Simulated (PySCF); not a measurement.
Geometry relaxation, with input and output: BNH4

System: BNH4.
Method: RKS PBE0-D4/def2-TZVP, density fitting (PySCF 2.14.0).

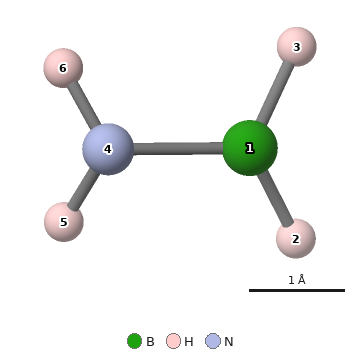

*The structure as given in the input (ball-and-stick view, seen on its broad side; atoms are numbered from 1 in the order of the input).*

Bond lengths as drawn: B–H 1.22 Å, B–N 1.49 Å and H–N 1.01 Å.

## Key numbers

```json
{"quantity": "outcome", "value": "converged"}
{"quantity": "total energy", "value": "−2230.3661 eV"}
{"quantity": "largest force (length of the vector) at the end", "value": "0.002 eV/Å"}
{"quantity": "hardware", "value": "4 threads of Arm Neoverse V2, 23 GiB of memory available, shared host"}
{"quantity": "wall time", "value": "27 s (CPU time 92 s)"}
{"quantity": "peak memory", "value": "0.83 GiB"}
```

## The input
```python
import json, numpy as np
from pyscf import gto, scf, dft, mp, cc
EV, BOHR = 27.211386245988, 0.529177210903
mol = gto.M(atom="""
B -0.004266 0.896607 0.674830
H 0.902273 1.558006 1.153427
H -0.775724 0.460810 1.513550
N -0.643071 1.486829 -0.539681
H -0.299741 2.389925 -0.824760
H -1.649877 1.511222 -0.548813
""", basis="def2-tzvp", charge=0, spin=0, max_memory=8670, verbose=0)
def mean_field(mol, dm=None):
    mf = dft.RKS(mol, xc="pbe0").density_fit()
    mf.conv_tol = 1e-9; mf.grids.level = 4
    mf.kernel(dm0=dm)
    if not mf.converged: mf = mf.newton().run(mf.mo_coeff, mf.mo_occ)
    assert mf.converged
    return mf
def d4(mol):
    from pyscf.dispersion.dftd4 import DFTD4Dispersion
    real = gto.M(atom=[(mol.atom_pure_symbol(i), mol.atom_coord(i)) for i in range(6)], unit='B', charge=mol.charge, spin=None, basis='def2-svp', verbose=0)
    r = DFTD4Dispersion(real, xc="pbe0", atm=True).get_dispersion(grad=True); return r["energy"], r["gradient"]
def energy_and_gradient(mol, dm=None):
    mf = mean_field(mol, dm); e, g = d4(mol)
    return mf, (mf.e_tot + e) * EV, (mf.nuc_grad_method().kernel()[:6] + g) * EV / BOHR
out = {}
# rational-function steps on a BFGS-updated Hessian; the first Hessian (eV/A^2) comes from GFN2-xTB
H = np.load("h0.npy"); x = mol.atom_coords(unit="A").ravel(); dm = old = None; trust = 0.2; steps = []
for it in range(90):
    mol.set_geom_(x.reshape(-1, 3), unit="A"); mf, e, g = energy_and_gradient(mol, dm); g = g.ravel(); dm = mf.make_rdm1()
    print(f"relax step {it + 1}: E = {e:.6f} eV, largest force component {abs(g).max():.4f} eV/A", flush=True); steps.append([e, x.reshape(-1, 3).tolist(), (-g).reshape(-1, 3).tolist()])
    if abs(g).max() < 0.008: out['converged'] = True; break
    if old is not None:
        s, z = x - old[0], g - old[1]
        if s @ z > 1e-8: H = H + np.outer(z, z) / (s @ z) - np.outer(H @ s, H @ s) / (s @ H @ s)
        trust = max(0.03, trust / 2) if e > old[2] + 1e-4 else min(0.35, trust * 1.3)
    w, V = np.linalg.eigh(H); w = np.maximum(abs(w), 0.08); f = V.T @ g; M = np.diag(np.append(w, 0.0)); M[-1, :-1] = M[:-1, -1] = f
    dx = V @ (-f / (w - np.linalg.eigvalsh(M)[0])); big = np.linalg.norm(dx.reshape(-1, 3), axis=1).max(); dx *= min(1, trust / big)
    old = (x, g, e); x = x + dx
out.update(energy=e, forces=steps[-1][2], positions=steps[-1][1], steps=steps)
out['s2'] = mf.spin_square()[0]; out['nelec'] = mol.nelec
print(f"Total energy {out['energy']:.6f} eV, <S^2> {out['s2']:.4f}")
json.dump(out, open("out.json", "w"), default=float)
```

Command:
```bash
OMP_NUM_THREADS=4 python run.py
```

## What the program printed
```
relax step 1: E = -2229.439347 eV, largest force component 3.6114 eV/A
relax step 2: E = -2230.148425 eV, largest force component 3.1711 eV/A
relax step 3: E = -2230.259586 eV, largest force component 1.8914 eV/A
relax step 4: E = -2230.291222 eV, largest force component 1.5622 eV/A
relax step 5: E = -2230.253700 eV, largest force component 1.9043 eV/A
relax step 6: E = -2230.262303 eV, largest force component 1.6313 eV/A
relax step 7: E = -2230.321340 eV, largest force component 0.9782 eV/A
relax step 8: E = -2230.259121 eV, largest force component 1.9462 eV/A
relax step 9: E = -2230.356240 eV, largest force component 0.5408 eV/A
relax step 10: E = -2230.274936 eV, largest force component 1.8942 eV/A
relax step 11: E = -2230.364911 eV, largest force component 0.1317 eV/A
relax step 12: E = -2230.365912 eV, largest force component 0.0642 eV/A
relax step 13: E = -2230.366081 eV, largest force component 0.0251 eV/A
relax step 14: E = -2230.366106 eV, largest force component 0.0217 eV/A
relax step 15: E = -2230.366118 eV, largest force component 0.0013 eV/A
```

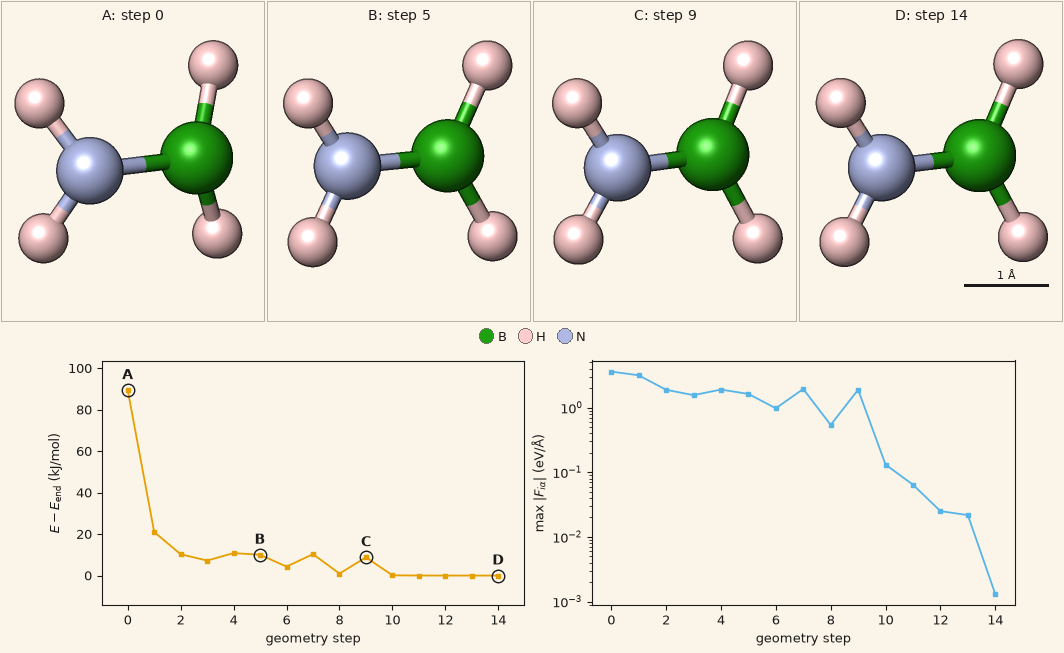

*Frames of the relaxation (ball-and-stick view, seen at a tilt) above the curves, on which the letters mark them (the first geometry is step 0 here and step 1 in the log).*

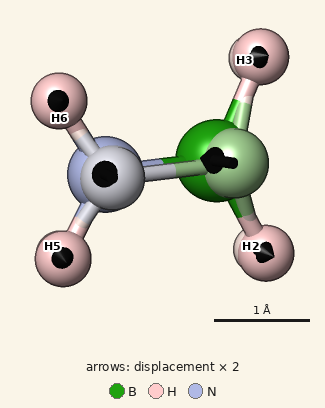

*Start (faint) and end (solid) with the displacements as black arrows, magnified 2 times (ball-and-stick view, seen at a tilt). The two geometries are laid on each other by the best rigid fit.*

The energy falls by 89.4 kJ/mol in 14 geometry steps. Largest force component: 3.6 eV/Å at the start, 0.0013 eV/Å at the end. The largest move after the best rigid fit is that of B1, 0.28 Å. Largest moves by element: B 0.28 Å, N 0.27 Å, H 0.14 Å. Distances before and after: B1–N4 1.494 → 1.385 Å, B1–H2 1.220 → 1.197 Å. Among the angles that change: H2–B1–H3 113.2° → 122.0°, B1–N4–H5 116.0° → 123.2°, H5–N4–H6 108.4° → 113.5°. (Atoms are counted from 1 in the order of the input.)

```
Total energy -2230.366118 eV, <S^2> 0.0000
```

## Trajectory as extended XYZ (Å, eV, eV/Å), 15 frames, from step=1 to step=15
```
6
Properties=species:S:1:pos:R:3:forces:R:3 step=1 energy=-2229.43935
B    -0.0043    0.8966    0.6748   -2.4532   3.6114  -0.5596
H     0.9023    1.5580    1.1534    0.4931  -0.9954  -0.7064
H    -0.7757    0.4608    1.5135    0.4918  -0.9893  -0.7257
N    -0.6431    1.4868   -0.5397    1.1502  -0.9450   2.5308
H    -0.2997    2.3899   -0.8248    0.4008  -0.1837  -0.3243
H    -1.6499    1.5112   -0.5488   -0.0825  -0.4979  -0.2146
6
Properties=species:S:1:pos:R:3:forces:R:3 step=2 energy=-2230.14842
B    -0.1001    1.0629    0.7310    0.9248  -0.4174   3.0918
H     0.9735    1.5004    1.1145   -0.2403  -0.4218  -0.3581
H    -0.7622    0.3658    1.4841    0.3530  -0.0293  -0.4977
N    -0.6557    1.5589   -0.3739   -2.1218   2.2766  -3.1711
H    -0.2662    2.3616   -0.9074   -0.1909  -1.1844   0.6172
H    -1.6598    1.4539   -0.6197    1.2753  -0.2235   0.3179
6
Properties=species:S:1:pos:R:3:forces:R:3 step=3 energy=-2230.25959
B    -0.1192    1.1083    0.7721   -0.0164  -0.2162  -0.5380
H     1.0095    1.4422    1.0773   -0.4178  -0.0375  -0.1189
H    -0.7347    0.2991    1.4427    0.1700   0.3593  -0.2604
N    -0.6875    1.5924   -0.4304    0.6046  -0.3729   1.8914
H    -0.2710    2.3881   -0.8614    0.0413   0.2825  -0.5401
H    -1.6672    1.4736   -0.5716   -0.3816  -0.0151  -0.4340
6
Properties=species:S:1:pos:R:3:forces:R:3 step=4 energy=-2230.29122
B    -0.1176    1.1194    0.8352   -0.4492   0.6519  -1.5622
H     0.9685    1.4936    1.1071    0.3459   0.0395   0.1966
H    -0.7622    0.3904    1.4848   -0.2590  -0.4152   0.4334
N    -0.6729    1.5765   -0.3814   -0.1230   0.6823   0.0301
H    -0.2379    2.3132   -0.9623   -0.3467  -0.9275   0.6539
H    -1.6479    1.4110   -0.6549    0.8320  -0.0310   0.2481
6
Properties=species:S:1:pos:R:3:forces:R:3 step=5 energy=-2230.25370
B    -0.0576    1.0243    0.6803   -0.8597  -0.4799   1.1049
H     1.0142    1.3439    1.0472    0.5700   0.1339  -0.1441
H    -0.6301    0.1173    1.3132    0.3320   0.5682  -0.7962
N    -0.7383    1.7747   -0.2596   -1.9043  -1.1543  -0.4654
H    -0.3549    2.5333   -0.7750    0.2890   0.4329  -0.2327
H    -1.7029    1.5111   -0.5779    1.5730   0.4991   0.5336
6
Properties=species:S:1:pos:R:3:forces:R:3 step=6 energy=-2230.26230
B    -0.0882    0.9936    0.6444    1.0297   0.0314   1.6313
H     1.0981    1.2317    0.9480   -0.8479  -0.1494  -0.6671
H    -0.6478    0.1891    1.3455   -0.1030  -0.0701  -0.3983
N    -0.7842    1.7724   -0.2439    1.3895   0.5243  -0.4721
H    -0.3156    2.4779   -0.8029   -0.3112  -0.2090   0.1787
H    -1.7319    1.6398   -0.4629   -1.1571  -0.1271  -0.2727
6
Properties=species:S:1:pos:R:3:forces:R:3 step=7 energy=-2230.32134
B    -0.1041    1.0766    0.7524    0.3404  -0.4080   0.5844
H     1.0019    1.4197    1.0325    0.1481  -0.0792   0.1075
H    -0.7239    0.2539    1.3521    0.0480  -0.0980   0.1887
N    -0.7043    1.6510   -0.3281    0.2729   0.5422  -0.1613
H    -0.2848    2.3971   -0.8393    0.1689   0.2846  -0.3223
H    -1.6546    1.5060   -0.5415   -0.9782  -0.2417  -0.3968
6
Properties=species:S:1:pos:R:3:forces:R:3 step=8 energy=-2230.25912
B    -0.0891    1.0406    0.7903   -0.5298   0.9768  -1.9462
H     1.0640    1.3035    0.9930   -0.1502   0.0321   0.2111
H    -0.6948    0.1773    1.3328   -0.0800  -0.1020   0.1986
N    -0.7300    1.7432   -0.2864   -0.8686  -1.1007   0.8692
H    -0.3110    2.5008   -0.8017    0.0828  -0.1289   0.0681
H    -1.7081    1.5388   -0.5998    1.5456   0.3227   0.5992
6
Properties=species:S:1:pos:R:3:forces:R:3 step=9 energy=-2230.35624
B    -0.0770    1.0533    0.7390   -0.5408  -0.1944  -0.0950
H     1.0387    1.3581    0.9995    0.2601   0.0466   0.0129
H    -0.6566    0.1726    1.3360    0.1364   0.2669  -0.1310
N    -0.7463    1.7199   -0.2823    0.3216   0.2752  -0.0614
H    -0.3204    2.4541   -0.8421   -0.1966  -0.3233   0.3054
H    -1.7075    1.5459   -0.5218    0.0192  -0.0709  -0.0308
6
Properties=species:S:1:pos:R:3:forces:R:3 step=10 energy=-2230.27494
B    -0.1321    1.0360    0.7223    1.8942   0.0324   1.1542
H     1.0457    1.2831    0.9981   -0.7080  -0.1533  -0.1434
H    -0.7572    0.2927    1.3624   -0.4171  -0.7121   0.3403
N    -0.7063    1.7049   -0.2994   -1.2625  -0.0906  -0.5321
H    -0.2619    2.4410   -0.7715    0.5689   0.8193  -0.7859
H    -1.6575    1.5464   -0.5828   -0.0757   0.1042  -0.0332
6
Properties=species:S:1:pos:R:3:forces:R:3 step=11 energy=-2230.36491
B    -0.1125    1.0348    0.7434    0.1317   0.1312  -0.0239
H     1.0233    1.3006    1.0260   -0.0592  -0.0466  -0.0081
H    -0.7366    0.2046    1.3310   -0.0390  -0.0696   0.0237
N    -0.7158    1.7279   -0.2931   -0.0940  -0.0173   0.0658
H    -0.2555    2.4577   -0.8088    0.0149   0.0002  -0.0362
H    -1.6723    1.5787   -0.5695    0.0454   0.0022  -0.0214
6
Properties=species:S:1:pos:R:3:forces:R:3 step=12 energy=-2230.36591
B    -0.0988    1.0421    0.7390   -0.0503  -0.0524   0.0330
H     1.0371    1.3075    1.0062    0.0052   0.0071  -0.0121
H    -0.7063    0.1936    1.3297    0.0232   0.0328  -0.0228
N    -0.7324    1.7334   -0.2800    0.0005   0.0642  -0.0423
H    -0.2836    2.4599   -0.8139   -0.0220  -0.0398   0.0256
H    -1.6872    1.5681   -0.5532    0.0433  -0.0119   0.0186
6
Properties=species:S:1:pos:R:3:forces:R:3 step=13 energy=-2230.36608
B    -0.1000    1.0387    0.7376   -0.0251   0.0125  -0.0057
H     1.0368    1.3011    1.0038    0.0081   0.0021  -0.0071
H    -0.7083    0.1918    1.3261    0.0008   0.0027  -0.0097
N    -0.7322    1.7377   -0.2781    0.0173  -0.0055   0.0208
H    -0.2829    2.4634   -0.8106   -0.0029  -0.0090   0.0039
H    -1.6861    1.5715   -0.5506    0.0017  -0.0029  -0.0021
6
Properties=species:S:1:pos:R:3:forces:R:3 step=14 energy=-2230.36611
B    -0.1023    1.0399    0.7396    0.0217   0.0007   0.0012
H     1.0358    1.3015    1.0042   -0.0079  -0.0028   0.0019
H    -0.7118    0.1935    1.3265   -0.0026  -0.0030   0.0035
N    -0.7315    1.7372   -0.2779   -0.0073   0.0147  -0.0091
H    -0.2809    2.4614   -0.8114   -0.0033  -0.0104   0.0058
H    -1.6847    1.5702   -0.5522   -0.0009   0.0008  -0.0033
6
Properties=species:S:1:pos:R:3:forces:R:3 step=15 energy=-2230.36612
B    -0.1013    1.0394    0.7386   -0.0001   0.0008  -0.0013
H     1.0366    1.3012    1.0022    0.0000   0.0004   0.0003
H    -0.7095    0.1921    1.3259   -0.0004  -0.0012   0.0003
N    -0.7332    1.7380   -0.2766    0.0000   0.0003   0.0010
H    -0.2833    2.4622   -0.8103    0.0000  -0.0007  -0.0006
H    -1.6864    1.5703   -0.5507    0.0003   0.0003   0.0003
```
